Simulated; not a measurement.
## CH6GaNO: nudged elastic band

The run: nudged elastic band of CH6GaNO. Method and program: RKS PBE0-D4/def2-SVP.

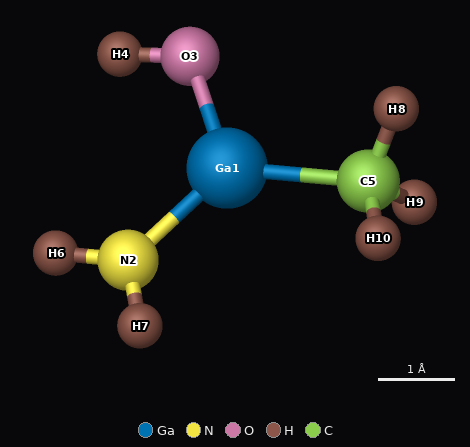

Fig. 1: The structure as given in the input (ball-and-stick view, seen at a tilt; atoms are numbered from 1 in the order of the input). Sticks mark near contacts. Bond lengths as drawn: C–Ga 1.95 Å, C–H 1.09 Å, Ga–N 1.82 Å, Ga–O 1.79 Å, H–N 1.01 Å and H–O 0.96 Å.

The input
```yaml
crystal:
  periodic: [false, false, false]
  atoms:
    - {symbol: Ga, position_ang: [-0.227526, -0.038750, -0.239344]}
    - {symbol: N, position_ang: [0.129481, 1.710230, -0.584239]}
    - {symbol: O, position_ang: [-1.473944, -0.816769, -1.269792]}
    - {symbol: H, position_ang: [-1.866326, -0.238962, -1.926178]}
    - {symbol: C, position_ang: [0.623204, -1.117904, 1.141037]}
    - {symbol: H, position_ang: [-0.327586, 2.259403, -1.291279]}
    - {symbol: H, position_ang: [0.802191, 2.251410, -0.069423]}
    - {symbol: H, position_ang: [0.845610, -2.112573, 0.751889]}
    - {symbol: H, position_ang: [-0.052230, -1.235512, 1.991092]}
    - {symbol: H, position_ang: [1.547225, -0.660373, 1.496238]}
basis:
  gaussian: {orbitals: def2-SVP}
hamiltonian: {xc: pbe0, dispersion: d4}
neb:
  images: 5
  climbing: true
  max_iterations: 30
  initial_path: idpp
  final_atoms:
    - {symbol: Ga, position_ang: [-0.399627, -0.792258, -0.426241]}
    - {symbol: N, position_ang: [-0.243172, 1.400870, -0.784072]}
    - {symbol: O, position_ang: [-1.297931, -1.023360, -1.817948]}
    - {symbol: H, position_ang: [-0.792139, 1.250302, -1.632186]}
    - {symbol: C, position_ang: [0.562581, -1.129660, 1.226264]}
    - {symbol: H, position_ang: [-0.734514, 2.049677, -0.179644]}
    - {symbol: H, position_ang: [0.649459, 1.811821, -1.033154]}
    - {symbol: H, position_ang: [0.531976, -2.187879, 1.486198]}
    - {symbol: H, position_ang: [0.118140, -0.554862, 2.041022]}
```

Machine: 4 threads of Arm Neoverse V1, 23 GiB of memory available, shared host.

Launched with:
```bash
dft run in.yaml --threads 4 --pin off --events-out ev --progress --plain --max-ram 9574MiB
```

Output
```
Error: invalid value for `neb.final_atoms`: lists 9 atoms but crystal.atoms has 10 — the final endpoint must contain the same atoms in the same order
```

What the run reported

| quantity | value |
| --- | --- |
| outcome | refused by the program |

Diagnosis

A setting was made wrong on purpose: end lacks an atom. The program refused the input: “invalid value for `neb.final_atoms`: lists 9 atoms but crystal.atoms has 10 — the final endpoint must contain the same atoms in the same order”

Cost: the run behind this (10 atoms in its input) lasted 0.05 s of wall time on 4 threads of Arm Neoverse V1. The machine was shared, so the time is rough. The program was a development build.
